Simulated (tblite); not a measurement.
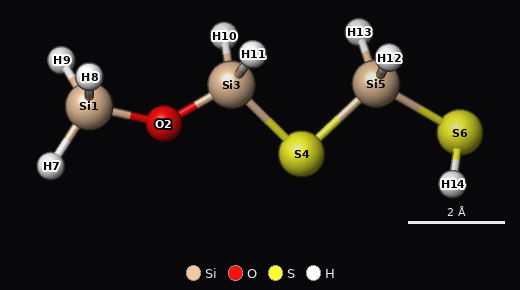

The starting structure (ball-and-stick view, seen at a tilt; atoms are numbered from 1 in the order of the input).

# Si₃H₈S₂O: geometry relaxation (part 1 of 2)

- system: Si₃H₈S₂O, SMILES [SiH3]O[SiH2]S[SiH2]S
- method: GFN2-xTB geometry optimisation, gas phase (tblite 0.8.0)

Input file
```
{"job": {"kind": "relax", "xc": "GFN2-xTB", "basis": "xTB"}, "charge": 0, "multiplicity": 1}
Si     3.413800     0.488000    -0.119600
O      1.798000     0.393900    -0.513300
Si     0.401200    -0.090300     0.207000
S     -1.169700     0.180300    -1.225900
Si    -2.675100    -0.506200     0.131400
S     -4.530500    -0.500100    -0.945300
H      4.166900     1.038700    -1.271600
H      3.578100     1.384400     1.060700
H      3.919800    -0.861900     0.225400
H      0.476700    -1.514100     0.596300
H      0.119400     0.748400     1.393800
H     -2.783600     0.433000     1.265900
H     -2.384800    -1.877600     0.603300
H     -4.331000     0.682800    -1.544600
```

The first line tells a small driver script what to run in tblite; the rest is the geometry in Å.

Hardware: 1 CPU thread, shared host.

Launch command:
```bash
OMP_NUM_THREADS=1 python <driver script> task.json out
```

Output
```
step      E/eV     max force
  0    -544.61648    0.883
  1    -544.66040    0.609
  2    -544.71398    0.497
  3    -544.72351    0.301
  4    -544.73335    0.279
  5    -544.73958    0.250
  6    -544.75163    0.262
  7    -544.75884    0.196
  8    -544.76228    0.097
  9    -544.76376    0.098
 10    -544.76547    0.114
 11    -544.76822    0.175
 12    -544.77115    0.173
 13    -544.77313    0.104
 14    -544.77410    0.088
 15    -544.77479    0.089
 16    -544.77565    0.101
 17    -544.77677    0.096
 18    -544.77813    0.095
 19    -544.77954    0.093
 20    -544.78075    0.100
 21    -544.78162    0.088
 22    -544.78239    0.075
 23    -544.78343    0.119
 24    -544.78525    0.196
 25    -544.78832    0.252
 26    -544.79227    0.245
 27    -544.79568    0.157
 28    -544.79774    0.089
 29    -544.79910    0.133
 30    -544.80085    0.191
 31    -544.80314    0.219
 32    -544.80626    0.183
 33    -544.80840    0.279
 34    -544.81320    0.160
 35    -544.81682    0.161
 36    -544.82010    0.167
 37    -544.82230    0.135
 38    -544.82579    0.160
 39    -544.82887    0.255
 40    -544.82784    0.345
 41    -544.83303    0.133
 42    -544.83392    0.075
 43    -544.83488    0.065
 44    -544.83523    0.076
 45    -544.83619    0.081
 46    -544.83689    0.100
 47    -544.83747    0.052
 48    -544.83773    0.035
 49    -544.83785    0.025
 50    -544.83795    0.037
 51    -544.83815    0.055
 52    -544.83854    0.071
 53    -544.83916    0.073
 54    -544.83980    0.058
 55    -544.84008    0.042
 56    -544.84013    0.035
 57    -544.84021    0.018
 58    -544.84024    0.017
 59    -544.84035    0.029
 60    -544.84050    0.038
 61    -544.84079    0.041
 62    -544.84119    0.048
 63    -544.84162    0.045
 64    -544.84195    0.036
 65    -544.84224    0.040
 66    -544.84283    0.053
 67    -544.83727    0.464
 68    -544.84408    0.180
 69    -544.84539    0.109
 70    -544.84153    0.514
 71    -544.84794    0.068
 72    -544.84953    0.074
 73    -544.84885    0.420
 74    -544.85365    0.062
 75    -544.85510    0.068
 76    -544.85674    0.139
 77    -544.85761    0.072
 78    -544.85813    0.055
 79    -544.85900    0.084
 80    -544.85966    0.055
 81    -544.86022    0.032
 82    -544.86070    0.030
 83    -544.86093    0.036
 84    -544.86109    0.037
 85    -544.86127    0.035
 86    -544.86154    0.030
 87    -544.86192    0.035
 88    -544.86230    0.033
 89    -544.86249    0.022
 90    -544.86256    0.017
 91    -544.86260    0.016
 92    -544.86265    0.016
 93    -544.86272    0.022
 94    -544.86281    0.028
 95    -544.86289    0.021
 96    -544.86294    0.014
 97    -544.86298    0.018
 98    -544.86301    0.018
 99    -544.86306    0.025
100    -544.86315    0.027
101    -544.86323    0.018
102    -544.86327    0.011
103    -544.86330    0.011
104    -544.86332    0.014
105    -544.86337    0.018
106    -544.86344    0.020
107    -544.86353    0.016
108    -544.86359    0.018
109    -544.86362    0.015
110    -544.86365    0.012
111    -544.86368    0.012
112    -544.86372    0.015
113    -544.86375    0.014
114    -544.86377    0.010
```

Trajectory as extended XYZ (Å, eV, eV/Å), 16 of the 115 frames kept, from step=0 to step=114
```
14
Properties=species:S:1:pos:R:3:forces:R:3 step=0 energy=-544.61648
Si    3.4138    0.4880   -0.1196   -0.0180   0.1200   0.0450
O     1.7980    0.3939   -0.5133   -0.0130  -0.3070   0.7490
Si    0.4012   -0.0903    0.2070    0.8400   0.2400  -0.1280
S    -1.1697    0.1803   -1.2259    0.2800  -0.0500   0.2990
Si   -2.6751   -0.5062    0.1314   -0.1750  -0.1620   0.2630
S    -4.5305   -0.5001   -0.9453    0.1910   0.2640   0.0160
H     4.1669    1.0387   -1.2716   -0.5190  -0.1730   0.2180
H     3.5781    1.3844    1.0607   -0.2180  -0.3080  -0.3850
H     3.9198   -0.8619    0.2254   -0.2890   0.2960  -0.1020
H     0.4767   -1.5141    0.5963    0.0160   0.4050  -0.1800
H     0.1194    0.7484    1.3938    0.1120  -0.2130  -0.4000
H    -2.7836    0.4330    1.2659    0.0370  -0.2530  -0.2760
H    -2.3848   -1.8776    0.6033   -0.1980   0.4790  -0.2280
H    -4.3310    0.6828   -1.5446   -0.0460  -0.3370   0.1090
14
Properties=species:S:1:pos:R:3:forces:R:3 step=8 energy=-544.76228
Si    3.4446    0.4885   -0.0970   -0.0930   0.0040  -0.0270
O     1.8491    0.3724   -0.4432   -0.0400   0.0080  -0.0210
Si    0.4643   -0.0818    0.2239   -0.0200  -0.0180   0.0520
S    -1.1103    0.1830   -1.1839   -0.0250   0.0320  -0.0370
Si   -2.6710   -0.4880    0.1218   -0.0100  -0.0210   0.0590
S    -4.5286   -0.4981   -0.9256    0.0640   0.0490   0.0030
H     4.0347    1.0322   -1.3138   -0.0750  -0.0230   0.0320
H     3.5284    1.3793    1.0598    0.0680  -0.0430  -0.0270
H     3.8726   -0.8721    0.2217    0.0590   0.0530   0.0180
H     0.5078   -1.4933    0.5654    0.0520  -0.0400   0.0310
H     0.1525    0.7602    1.3669    0.0560   0.0230   0.0570
H    -2.7800    0.4188    1.2589    0.0240  -0.0110  -0.0380
H    -2.4370   -1.8511    0.5634   -0.0290   0.0150  -0.0480
H    -4.3278    0.6496   -1.5550   -0.0310  -0.0290  -0.0530
14
Properties=species:S:1:pos:R:3:forces:R:3 step=15 energy=-544.77479
Si    3.4210    0.4849   -0.0994    0.0060   0.0260  -0.0290
O     1.8288    0.3703   -0.4405    0.0140  -0.0040   0.0040
Si    0.4576   -0.0897    0.2493    0.0450   0.0060   0.0260
S    -1.0996    0.1944   -1.1714    0.0040   0.0130  -0.0230
Si   -2.6629   -0.4811    0.1213   -0.0710  -0.0250   0.0470
S    -4.5193   -0.4871   -0.9216   -0.0320   0.0360  -0.0410
H     3.9666    1.0278   -1.3306    0.0080   0.0160  -0.0420
H     3.5491    1.3661    1.0578    0.0080   0.0110   0.0010
H     3.8909   -0.8567    0.2310    0.0110  -0.0180  -0.0040
H     0.5401   -1.5036    0.5768   -0.0300  -0.0030   0.0490
H     0.1895    0.7698    1.3913   -0.0130  -0.0390   0.0480
H    -2.7655    0.4233    1.2587    0.0230  -0.0180   0.0000
H    -2.4613   -1.8572    0.5349    0.0140   0.0190  -0.0090
H    -4.3358    0.6382   -1.5944    0.0120  -0.0220  -0.0270
14
Properties=species:S:1:pos:R:3:forces:R:3 step=23 energy=-544.78343
Si    3.4264    0.4941   -0.1210   -0.0670   0.0090  -0.0150
O     1.8271    0.3633   -0.4241   -0.0530  -0.0250   0.0570
Si    0.4641   -0.0954    0.2852   -0.0090  -0.0130   0.0380
S    -1.0976    0.1996   -1.1368    0.1060   0.0340  -0.0410
Si   -2.6868   -0.4772    0.1192    0.0070  -0.0270   0.0560
S    -4.5365   -0.4590   -0.9372   -0.0070   0.0420  -0.0180
H     3.9202    1.0365   -1.3743    0.0390   0.0120  -0.0150
H     3.5714    1.3664    1.0400    0.0180   0.0560  -0.0080
H     3.9084   -0.8397    0.2184    0.0360  -0.0480  -0.0350
H     0.5356   -1.5083    0.6308   -0.0140   0.0220  -0.0160
H     0.2071    0.7388    1.4519   -0.0050  -0.0130  -0.0340
H    -2.7469    0.4122    1.2687   -0.0600  -0.0010   0.0310
H    -2.4740   -1.8571    0.5085   -0.0270  -0.0250   0.0080
H    -4.3191    0.6253   -1.6659    0.0350  -0.0250  -0.0070
14
Properties=species:S:1:pos:R:3:forces:R:3 step=30 energy=-544.80085
Si    3.4252    0.5143   -0.1762    0.0520   0.0010  -0.0070
O     1.8136    0.3256   -0.3148   -0.0140  -0.0070  -0.0060
Si    0.4577   -0.1275    0.4058   -0.0230  -0.0130   0.0090
S    -1.0527    0.2269   -1.0583   -0.1210  -0.0590   0.1350
Si   -2.7051   -0.4685    0.1250    0.0370   0.0140  -0.0500
S    -4.5383   -0.3434   -0.9601   -0.0270  -0.0230  -0.0070
H     3.8359    1.0569   -1.4634   -0.0510  -0.0110   0.0010
H     3.6336    1.4287    0.9418    0.0370   0.0130   0.0210
H     3.9678   -0.8104    0.1097    0.0320  -0.0020   0.0060
H     0.5000   -1.5426    0.7457   -0.0010   0.0070  -0.0610
H     0.2216    0.6820    1.5929   -0.0310   0.0340  -0.0540
H    -2.7994    0.3602    1.3169   -0.0070   0.0070   0.0170
H    -2.5498   -1.8746    0.4537    0.0150   0.0130  -0.0010
H    -4.2109    0.5718   -1.8555    0.1020   0.0250  -0.0020
14
Properties=species:S:1:pos:R:3:forces:R:3 step=38 energy=-544.82579
Si    3.4292    0.5380   -0.2377    0.0440   0.0040  -0.0460
O     1.8242    0.2616   -0.1393    0.1000   0.0130   0.0270
Si    0.4482   -0.1707    0.5559   -0.0050   0.0270  -0.0800
S    -1.0606    0.2439   -0.8977   -0.0510   0.0130  -0.0630
Si   -2.7826   -0.4683    0.1616    0.1340   0.0250  -0.0830
S    -4.5155   -0.1568   -1.0376   -0.0260   0.0450  -0.0730
H     3.6457    1.0691   -1.5821   -0.0760  -0.0350   0.0710
H     3.7592    1.5100    0.8098   -0.0360  -0.1090  -0.0510
H     4.0847   -0.7585   -0.0339   -0.0600   0.1100   0.0290
H     0.4583   -1.6014    0.8167    0.0080   0.0200   0.0310
H     0.1988    0.6663    1.7179    0.0110  -0.0320   0.0300
H    -2.9047    0.2849    1.3934   -0.0570   0.0290   0.1020
H    -2.6433   -1.8932    0.3882   -0.0200  -0.0820   0.0450
H    -3.9422    0.4745   -2.0522    0.0360  -0.0280   0.0620
14
Properties=species:S:1:pos:R:3:forces:R:3 step=46 energy=-544.83689
Si    3.4320    0.5491   -0.2728   -0.0220  -0.0370   0.0900
O     1.8465    0.2391   -0.0595    0.0020   0.0140  -0.0240
Si    0.4464   -0.1756    0.5914   -0.0110   0.0000  -0.0050
S    -1.0623    0.2578   -0.8638    0.0190  -0.0150   0.0200
Si   -2.7927   -0.4660    0.1731   -0.0200   0.0160  -0.0430
S    -4.4819   -0.0713   -1.0744    0.0580   0.0140  -0.0120
H     3.5238    1.0671   -1.6289    0.0040   0.0110  -0.0330
H     3.8002    1.5172    0.7601   -0.0100  -0.0110  -0.0380
H     4.1221   -0.7255   -0.0728   -0.0200   0.0330  -0.0240
H     0.4470   -1.6065    0.8451   -0.0110  -0.0140   0.0080
H     0.1957    0.6457    1.7636   -0.0080   0.0000   0.0210
H    -2.9684    0.2432    1.4293    0.0070   0.0110   0.0010
H    -2.6949   -1.9020    0.3771    0.0200  -0.0130   0.0050
H    -3.8141    0.4271   -2.1042   -0.0060  -0.0100   0.0340
14
Properties=species:S:1:pos:R:3:forces:R:3 step=53 energy=-544.83916
Si    3.4144    0.5542   -0.2884   -0.0020   0.0180  -0.0710
O     1.8422    0.2290   -0.0175    0.0230   0.0030  -0.0020
Si    0.4444   -0.1885    0.6349   -0.0230   0.0050  -0.0150
S    -1.0491    0.2568   -0.8302    0.0470   0.0140  -0.0170
Si   -2.7957   -0.4637    0.1726   -0.0630  -0.0160   0.0060
S    -4.4525   -0.0165   -1.1008    0.0400  -0.0220   0.0320
H     3.4667    1.0660   -1.6536   -0.0210  -0.0100   0.0300
H     3.8114    1.5364    0.7150   -0.0070   0.0210   0.0230
H     4.1275   -0.7081   -0.1190   -0.0040  -0.0280   0.0070
H     0.4334   -1.6203    0.8788    0.0050  -0.0270   0.0110
H     0.1954    0.6260    1.8117   -0.0090   0.0060   0.0210
H    -2.9886    0.2300    1.4361    0.0070  -0.0040  -0.0200
H    -2.7053   -1.9050    0.3605    0.0010   0.0300  -0.0050
H    -3.7448    0.4032   -2.1367    0.0040   0.0090   0.0000
```

Timing: the GFN2-xTB geometry optimisation behind this (14 atoms in its input) took 1.8 s of wall time on one thread of Arm Neoverse N1, with a peak memory of 0.18 GiB. The machine was shared, so the time is rough.
